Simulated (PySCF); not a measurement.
# C2H10OSi2: magnetic properties

Wanted: magnetic properties for C2H10OSi2 (`C[SiH](C)O[SiH3]`).

Computed with PySCF 2.14.0 and routines of our own; the level stands in each step. Atoms count from 0.

### Step 1. The system as given

15 atoms, charge 0, multiplicity 1; geometry from: GFN2-xTB.

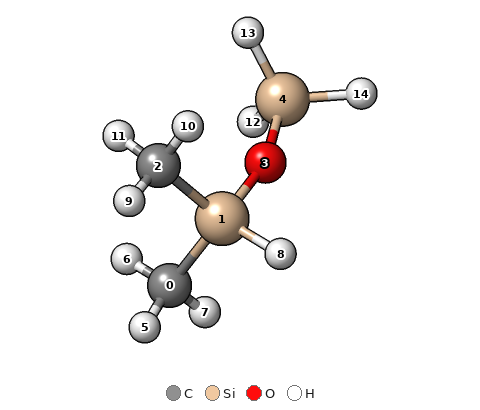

The starting geometry (carbon grey, silicon light orange, oxygen red, hydrogen white).

### Step 2. Magnetic properties: GIAO B3LYP/pcSseg-1

The job: settings as JSON, then the geometry in Å.

```
{"job": {"kind": "mag", "xc": "B3LYP", "basis": "pcSseg-1", "isotopologues": 2}, "charge": 0, "multiplicity": 1}
C     -1.693805    -1.038912    -0.433436
Si    -0.611419     0.119873     0.611983
C     -0.673072     1.890370    -0.072677
O      0.928109    -0.411595     0.581254
Si     2.406448    -0.805798     0.060374
H     -2.744333    -0.778681    -0.348406
H     -1.428523    -0.996719    -1.486807
H     -1.583985    -2.070414    -0.111963
H     -0.954105     0.059065     2.036550
H     -1.681755     2.290849    -0.048841
H     -0.040496     2.557179     0.505952
H     -0.327693     1.927410    -1.102756
H      2.269413    -1.878569    -0.925551
H      3.007412     0.383720    -0.543942
H      3.123392    -1.239787     1.256355
```

Method: GIAO B3LYP/pcSseg-1 magnetisability, rotational g tensor and spin-rotation constants, non-relativistic, gas phase.

Command:

```console
$ OMP_NUM_THREADS=1 python excited_run.py task.json out
```

This one command runs all jobs of the session in turn.

What it wrote:

```text
coarse grid: 12712 points
cycle   1  E = -736.3439089429  dE =  2.322e-01  |g| = 9.382e-01  |ddm| = 3.367e+00
cycle   2  E = -736.0405437282  dE =  3.034e-01  |g| = 1.553e+00  |ddm| = 2.060e+00
cycle   3  E = -736.5022826375  dE = -4.617e-01  |g| = 1.886e-01  |ddm| = 1.574e+00
cycle   4  E = -736.5092557871  dE = -6.973e-03  |g| = 5.455e-02  |ddm| = 1.791e-01
cycle   5  E = -736.5099821274  dE = -7.263e-04  |g| = 7.977e-03  |ddm| = 4.797e-02
cycle   6  E = -736.5099981710  dE = -1.604e-05  |g| = 1.583e-03  |ddm| = 1.154e-02
cycle   7  E = -736.5099987448  dE = -5.738e-07  |g| = 2.844e-04  |ddm| = 1.981e-03
final grid: 111200 points
cycle   8  E = -736.5505638969  dE = -1.571e-05  |g| = 5.490e-03  |ddm| = 1.292e-02
cycle   9  E = -736.5505591525  dE =  4.744e-06  |g| = 7.126e-03  |ddm| = 9.273e-03
cycle  10  E = -736.5505708656  dE = -1.171e-05  |g| = 8.716e-04  |ddm| = 5.454e-03
cycle  11  E = -736.5505710000  dE = -1.344e-07  |g| = 1.853e-04  |ddm| = 8.182e-04
cycle  12  E = -736.5505710061  dE = -6.133e-09  |g| = 3.214e-05  |ddm| = 1.496e-04
cycle  13  E = -736.5505710063  dE = -1.896e-10  |g| = 4.682e-06  |ddm| = 3.274e-05
converged SCF energy = -736.5505710063

Magnetisability tensor (1e-30 J/T^2)
    -1188.46       43.47       41.09
       43.47    -1050.39      -13.35
       41.09      -13.35    -1041.86
isotropic -1093.57   principal values   -1211.97  -1038.11  -1030.63
isotropic susceptibility -65.856 1e-6 cm^3/mol

Inertial axes            a          b          c
rot. const./GHz      4.6802     1.7048     1.4180
chi total           -72.216    -62.514    -62.838
chi diamagnetic    -393.110   -828.562   -984.452
chi paramagnetic    320.894    766.047    921.614
quadrupole/D A        3.223     -0.798     -2.424
g nuclear            0.6721     0.5955     0.5998
g electronic        -0.7056    -0.6135    -0.6139
g total             -0.0334    -0.0181    -0.0142

Spin-rotation constants (kHz, H = +C I.J)
atom  isotope        aa         bb         cc
  5     1H        0.053     -0.195     -0.175
  6     1H       -0.541     -0.197      0.017
  7     1H       -0.466     -0.020     -0.148
  8     1H       -0.395     -0.145      0.075
  9     1H        0.056     -0.195     -0.176
 10     1H       -0.477     -0.025     -0.140
 11     1H       -0.524     -0.194      0.009
 12     1H       -0.422      0.009     -0.054
 13     1H       -0.421      0.031     -0.073
 14     1H       -0.221     -0.148      0.016
  0    13C*       0.555      0.208      0.183
  1   29Si*      -2.857     -1.067     -0.967
  3    17O*      -0.728     -0.039     -0.066
  4   29Si*      -2.443     -1.052     -0.856
* in the singly substituted isotopologue

Isotopologues: g along a, b, c
2H    at 5,6,7,8,9,10,1    -0.0251    -0.0153    -0.0119
13C   at 0                 -0.0327    -0.0179    -0.0140
```

Run time: 18 s. Hardware: 1 thread of Intel Xeon Platinum 8375C at 2.90GHz, shared host; peak memory 0.72 GiB.

Key values:

| quantity | value |
| --- | --- |
| magnetisability | -1094·10⁻³⁰ J/T² |
| molar susceptibility | -65.9·10⁻⁶ cm³/mol |
| rotational g (a, b, c) | -0.0334, -0.0181, -0.0142 |

### Step 3. Magnetic properties: GIAO PW91/pcSseg-1

The job, as its differences from that of step 2:

```diff
@@ -1,2 +1,2 @@
-{"job": {"kind": "mag", "xc": "B3LYP", "basis": "pcSseg-1", "isotopologues": 2}, "charge": 0, "multiplicity": 1}
+{"job": {"kind": "mag", "xc": "PW91", "basis": "pcSseg-1", "scf": {"guess": "vsap"}}, "charge": 0, "multiplicity": 1}
 C     -1.693805    -1.038912    -0.433436
```

Method: GIAO PW91/pcSseg-1 magnetisability, rotational g tensor and spin-rotation constants, non-relativistic, gas phase.

What it wrote:

```text
final grid: 111200 points
cycle   1  E = -727.6361424122  dE =  7.409e+00  |g| = 4.658e+00  |ddm| = 2.991e+01
cycle   2  E = -713.9261870607  dE =  1.371e+01  |g| = 8.825e+00  |ddm| = 3.054e+01
cycle   3  E = -733.6158761082  dE = -1.969e+01  |g| = 3.546e+00  |ddm| = 6.199e+00
cycle   4  E = -735.8833234986  dE = -2.267e+00  |g| = 1.360e+00  |ddm| = 2.530e+00
cycle   5  E = -736.2030171006  dE = -3.197e-01  |g| = 9.782e-01  |ddm| = 1.664e+00
cycle   6  E = -736.3639419290  dE = -1.609e-01  |g| = 3.539e-01  |ddm| = 8.663e-01
cycle   7  E = -736.3865492933  dE = -2.261e-02  |g| = 1.709e-01  |ddm| = 4.022e-01
cycle   8  E = -736.3922697758  dE = -5.720e-03  |g| = 2.657e-02  |ddm| = 1.604e-01
cycle   9  E = -736.3924634145  dE = -1.936e-04  |g| = 5.559e-03  |ddm| = 3.805e-02
cycle  10  E = -736.3924700639  dE = -6.649e-06  |g| = 6.231e-04  |ddm| = 6.206e-03
cycle  11  E = -736.3924701322  dE = -6.829e-08  |g| = 2.149e-04  |ddm| = 8.406e-04
cycle  12  E = -736.3924701427  dE = -1.048e-08  |g| = 9.909e-05  |ddm| = 2.857e-04
cycle  13  E = -736.3924701452  dE = -2.521e-09  |g| = 1.403e-05  |ddm| = 9.715e-05
cycle  14  E = -736.3924701453  dE = -5.184e-11  |g| = 5.301e-06  |ddm| = 2.203e-05
converged SCF energy = -736.3924701453

Magnetisability tensor (1e-30 J/T^2)
    -1188.91       45.99       43.66
       45.99    -1042.64      -14.26
       43.66      -14.26    -1033.18
isotropic -1088.24   principal values   -1213.83  -1029.68  -1021.22
isotropic susceptibility -65.535 1e-6 cm^3/mol

Inertial axes            a          b          c
rot. const./GHz      4.6802     1.7048     1.4180
chi total           -72.279    -62.006    -62.321
chi diamagnetic    -392.464   -828.093   -983.871
chi paramagnetic    320.185    766.087    921.550
quadrupole/D A        3.085     -0.634     -2.451
g nuclear            0.6721     0.5955     0.5998
g electronic        -0.7040    -0.6136    -0.6139
g total             -0.0319    -0.0181    -0.0141

Spin-rotation constants (kHz, H = +C I.J)
atom  isotope        aa         bb         cc
  5     1H        0.057     -0.195     -0.174
  6     1H       -0.539     -0.196      0.018
  7     1H       -0.462     -0.020     -0.148
  8     1H       -0.388     -0.141      0.078
  9     1H        0.061     -0.195     -0.176
 10     1H       -0.474     -0.025     -0.139
 11     1H       -0.522     -0.194      0.011
 12     1H       -0.416      0.014     -0.051
 13     1H       -0.415      0.036     -0.070
 14     1H       -0.215     -0.145      0.020
  0    13C*       0.559      0.208      0.184
  1   29Si*      -2.881     -1.091     -0.991
  3    17O*      -0.789     -0.034     -0.065
  4   29Si*      -2.454     -1.080     -0.877
* in the singly substituted isotopologue
```

Wall time 28 s (1 thread of Intel Xeon Platinum 8375C at 2.90GHz, shared host); peak memory 0.61 GiB.

From this job:

| quantity | value |
| --- | --- |
| magnetisability | -1088·10⁻³⁰ J/T² |
| molar susceptibility | -65.5·10⁻⁶ cm³/mol |
| rotational g (a, b, c) | -0.0319, -0.0181, -0.0141 |

### Step 4. Magnetic properties: GIAO KT3/6-311G**, grid 1

The job, as its differences from that of step 3:

```diff
@@ -1,2 +1,2 @@
-{"job": {"kind": "mag", "xc": "PW91", "basis": "pcSseg-1", "scf": {"guess": "vsap"}}, "charge": 0, "multiplicity": 1}
+{"job": {"kind": "mag", "xc": "KT3", "basis": "6-311G**", "grid": 1, "scf": {"damp": 0.1}}, "charge": 0, "multiplicity": 1}
 C     -1.693805    -1.038912    -0.433436
```

Method: GIAO KT3/6-311G** magnetisability, rotational g tensor and spin-rotation constants, non-relativistic, gas phase.

What it wrote:

```text
damping 0.10 in the first 6 cycles
final grid: 53088 points
cycle   1  E = -743.2925488727  dE =  2.481e-01  |g| = 1.072e+00  |ddm| = 2.844e+00
cycle   2  E = -742.7773292574  dE =  5.152e-01  |g| = 1.871e+00  |ddm| = 2.730e+00
cycle   3  E = -742.1966829304  dE =  5.806e-01  |g| = 2.724e+00  |ddm| = 3.315e+00
cycle   4  E = -735.1080298630  dE =  7.089e+00  |g| = 4.151e+00  |ddm| = 2.117e+01
cycle   5  E = -713.0472242853  dE =  2.206e+01  |g| = 1.136e+01  |ddm| = 2.435e+01
cycle   6  E = -705.9763276223  dE =  7.071e+00  |g| = 6.568e+00  |ddm| = 2.186e+01
cycle   7  E = -611.7314076925  dE =  9.424e+01  |g| = 2.338e+01  |ddm| = 2.522e+01
cycle   8  E = -670.8883940467  dE = -5.916e+01  |g| = 1.523e+01  |ddm| = 1.075e+01
cycle   9  E = -686.6873436994  dE = -1.580e+01  |g| = 1.278e+01  |ddm| = 9.113e+00
cycle  10  E = -695.3849598974  dE = -8.698e+00  |g| = 1.150e+01  |ddm| = 4.276e+00
cycle  11  E = -704.3397183399  dE = -8.955e+00  |g| = 1.058e+01  |ddm| = 4.577e+00
cycle  12  E = -706.9048338398  dE = -2.565e+00  |g| = 9.942e+00  |ddm| = 4.004e+00
cycle  13  E = -711.3249587622  dE = -4.420e+00  |g| = 9.376e+00  |ddm| = 3.549e+00
cycle  14  E = -717.0923005655  dE = -5.767e+00  |g| = 8.487e+00  |ddm| = 4.051e+00
cycle  15  E = -672.7869997032  dE =  4.431e+01  |g| = 9.923e+00  |ddm| = 2.507e+01
cycle  16  E = -718.9188397712  dE = -4.613e+01  |g| = 5.916e+00  |ddm| = 2.611e+01
cycle  17  E = -714.7459899391  dE =  4.173e+00  |g| = 7.731e+00  |ddm| = 1.773e+01
cycle  18  E = -732.5430544970  dE = -1.780e+01  |g| = 3.547e+00  |ddm| = 1.451e+01
cycle  19  E = -730.0474785970  dE =  2.496e+00  |g| = 4.661e+00  |ddm| = 1.779e+01
cycle  20  E = -743.2288848945  dE = -1.318e+01  |g| = 1.135e+00  |ddm| = 1.347e+01
cycle  21  E = -743.0488076970  dE =  1.801e-01  |g| = 1.234e+00  |ddm| = 2.112e+00
cycle  22  E = -743.5069053994  dE = -4.581e-01  |g| = 2.015e-01  |ddm| = 1.389e+00
cycle  23  E = -743.5194556451  dE = -1.255e-02  |g| = 1.070e-01  |ddm| = 2.707e-01
cycle  24  E = -743.5228085192  dE = -3.353e-03  |g| = 5.049e-02  |ddm| = 1.351e-01
cycle  25  E = -743.5234765360  dE = -6.680e-04  |g| = 2.229e-02  |ddm| = 6.477e-02
cycle  26  E = -743.5236257409  dE = -1.492e-04  |g| = 3.131e-03  |ddm| = 2.901e-02
cycle  27  E = -743.5236286782  dE = -2.937e-06  |g| = 7.429e-04  |ddm| = 3.908e-03
cycle  28  E = -743.5236288126  dE = -1.344e-07  |g| = 2.170e-04  |ddm| = 8.544e-04
cycle  29  E = -743.5236288247  dE = -1.211e-08  |g| = 4.367e-05  |ddm| = 2.668e-04
cycle  30  E = -743.5236288252  dE = -5.239e-10  |g| = 1.253e-05  |ddm| = 5.324e-05
converged SCF energy = -743.5236288252

Magnetisability tensor (1e-30 J/T^2)
    -1163.91       43.81       41.56
       43.81    -1024.33      -13.59
       41.56      -13.59    -1014.39
isotropic -1067.55   principal values   -1187.56  -1011.98  -1003.10
isotropic susceptibility -64.289 1e-6 cm^3/mol

Inertial axes            a          b          c
rot. const./GHz      4.6802     1.7048     1.4180
chi total           -70.740    -60.941    -61.185
chi diamagnetic    -390.971   -826.667   -982.449
chi paramagnetic    320.231    765.725    921.264
quadrupole/D A        3.007     -0.599     -2.408
g nuclear            0.6721     0.5955     0.5998
g electronic        -0.7041    -0.6133    -0.6137
g total             -0.0320    -0.0178    -0.0139

Spin-rotation constants (kHz, H = +C I.J)
atom  isotope        aa         bb         cc
  5     1H        0.062     -0.196     -0.175
  6     1H       -0.539     -0.197      0.019
  7     1H       -0.464     -0.020     -0.148
  8     1H       -0.387     -0.141      0.078
  9     1H        0.065     -0.196     -0.176
 10     1H       -0.476     -0.025     -0.140
 11     1H       -0.522     -0.195      0.011
 12     1H       -0.414      0.014     -0.051
 13     1H       -0.414      0.036     -0.070
 14     1H       -0.215     -0.144      0.020
  0    13C*       0.511      0.192      0.169
  1   29Si*      -2.703     -1.025     -0.930
  3    17O*      -0.720     -0.035     -0.064
  4   29Si*      -2.308     -1.009     -0.818
* in the singly substituted isotopologue
```

Run time: 35 s. Hardware: 1 thread of Intel Xeon Platinum 8375C at 2.90GHz, shared host; peak memory 0.58 GiB.

In short:

| quantity | value |
| --- | --- |
| magnetisability | -1068·10⁻³⁰ J/T² |
| molar susceptibility | -64.3·10⁻⁶ cm³/mol |
| rotational g (a, b, c) | -0.0320, -0.0178, -0.0139 |

### Step 5. Magnetic properties: GIAO HSE06/6-31G

The job: settings as JSON, then the geometry in Å.

```
{"job": {"kind": "mag", "xc": "HSE06", "basis": "6-31G", "scf": {"max_cycle": 57}}, "charge": 0, "multiplicity": 1}
C     -0.896023    -0.549584    -0.229288
Si    -0.323441     0.063413     0.323739
C     -0.356055     1.000006    -0.038446
O      0.490970    -0.217734     0.307483
Si     1.273011    -0.426267     0.031938
H     -1.451752    -0.411922    -0.184307
H     -0.755689    -0.527264    -0.786521
H     -0.837928    -1.095249    -0.059228
H     -0.504722     0.031245     1.077335
H     -0.889648     1.211859    -0.025837
H     -0.021422     1.352748     0.267649
H     -0.173350     1.019600    -0.583358
H      1.200519    -0.993763    -0.489616
H      1.590921     0.202988    -0.287745
H      1.652274    -0.655847     0.664612
```

With the program's defaults for keys left out, this is: GIAO HSE06/6-31G magnetisability, rotational g tensor and spin-rotation constants, non-relativistic, gas phase.

What it wrote:

```text
final grid: 111200 points
cycle   1  E = -721.2511553549  dE =  2.239e+01  |g| = 2.316e+00  |ddm| = 1.492e+01
cycle   2  E = -714.6888902706  dE =  6.562e+00  |g| = 5.425e+00  |ddm| = 1.416e+02
cycle   3  E = -722.3824277250  dE = -7.694e+00  |g| = 4.967e-01  |ddm| = 1.421e+02
cycle   4  E = -722.4438979832  dE = -6.147e-02  |g| = 1.097e-01  |ddm| = 3.703e+00
cycle   5  E = -722.4462734695  dE = -2.375e-03  |g| = 4.229e-02  |ddm| = 5.965e-01
cycle   6  E = -722.4466489504  dE = -3.755e-04  |g| = 8.542e-03  |ddm| = 2.047e-01
cycle   7  E = -722.4466643328  dE = -1.538e-05  |g| = 6.191e-04  |ddm| = 4.094e-02
cycle   8  E = -722.4466644359  dE = -1.031e-07  |g| = 1.200e-04  |ddm| = 5.415e-03
cycle   9  E = -722.4466644393  dE = -3.450e-09  |g| = 1.404e-05  |ddm| = 7.232e-04
cycle  10  E = -722.4466644394  dE = -5.844e-11  |g| = 2.267e-06  |ddm| = 7.461e-05
converged SCF energy = -722.4466644394

Magnetisability tensor (1e-30 J/T^2)
     -614.64       19.19       71.56
       19.19     -525.21      -28.31
       71.56      -28.31     -490.68
isotropic -543.51   principal values    -654.04   -523.18   -453.31
isotropic susceptibility -32.731 1e-6 cm^3/mol

Inertial axes            a          b          c
rot. const./GHz     16.7246     6.0919     5.0672
chi total           -37.006    -31.505    -29.682
chi diamagnetic    -157.585   -281.459   -324.045
chi paramagnetic    120.579    249.954    294.363
quadrupole/D A       -0.793      1.506     -0.713
g nuclear            0.6721     0.5955     0.5998
g electronic        -0.9474    -0.7154    -0.7007
g total             -0.2753    -0.1199    -0.1009

Spin-rotation constants (kHz, H = +C I.J)
atom  isotope        aa         bb         cc
  5     1H        0.455     -2.822     -2.615
  6     1H       -7.809     -2.857     -0.019
  7     1H       -6.827     -0.474     -2.342
  8     1H       -4.805     -1.778      1.122
  9     1H        0.479     -2.825     -2.610
 10     1H       -6.929     -0.535     -2.266
 11     1H       -7.698     -2.816     -0.140
 12     1H       -5.190     -0.124     -0.789
 13     1H       -5.157      0.125     -1.020
 14     1H       -2.796     -1.851      0.092
  0    13C*       0.316      0.022      0.028
  1   29Si*     -14.481     -5.545     -4.791
  3    17O*      -3.161      0.301      0.256
  4   29Si*      -5.269     -2.308     -2.210
* in the singly substituted isotopologue
```

Wall time 17 s (1 thread of Intel Xeon Platinum 8375C at 2.90GHz, shared host); peak memory 0.61 GiB.

A normal end doesn't make this result sound: all coordinates were scaled by 0.529, as when Å and bohr are mixed up.

### Step 6. The levels compared

| level | ξ (10⁻³⁰ J/T²) | g(a) | g(b) | gap (eV) | functions | time |
| --- | --- | --- | --- | --- | --- | --- |
| GIAO B3LYP/pcSseg-1 | -1094 | -0.0334 | -0.0181 | 8.16 | 149 | 18 s |
| GIAO PW91/pcSseg-1 | -1088 | -0.0319 | -0.0181 | 6.36 | 149 | 28 s |
| GIAO KT3/6-311G**, grid 1 | -1068 | -0.0320 | -0.0178 | 6.30 | 166 | 35 s |

### Step 7. What came out

| quantity | value |
| --- | --- |
| magnetisability (step 2, GIAO B3LYP/pcSseg-1) | -1094·10⁻³⁰ J/T² |
| molar susceptibility (step 2, GIAO B3LYP/pcSseg-1) | -65.9·10⁻⁶ cm³/mol |
| rotational g (a, b, c) (step 2, GIAO B3LYP/pcSseg-1) | -0.0334, -0.0181, -0.0142 |
| magnetisability over the levels | -1094 to -1068·10⁻³⁰ J/T² |
| runs | 0 failed, 1 ended on unsound input |

In words: The magnetisability spreads by 2.4 % over 3 levels, from GIAO B3LYP/pcSseg-1 (18 s) to GIAO KT3/6-311G**, grid 1 (35 s); the runs took 18 s to 35 s. Vibrational averaging and real surroundings are missing from these values.
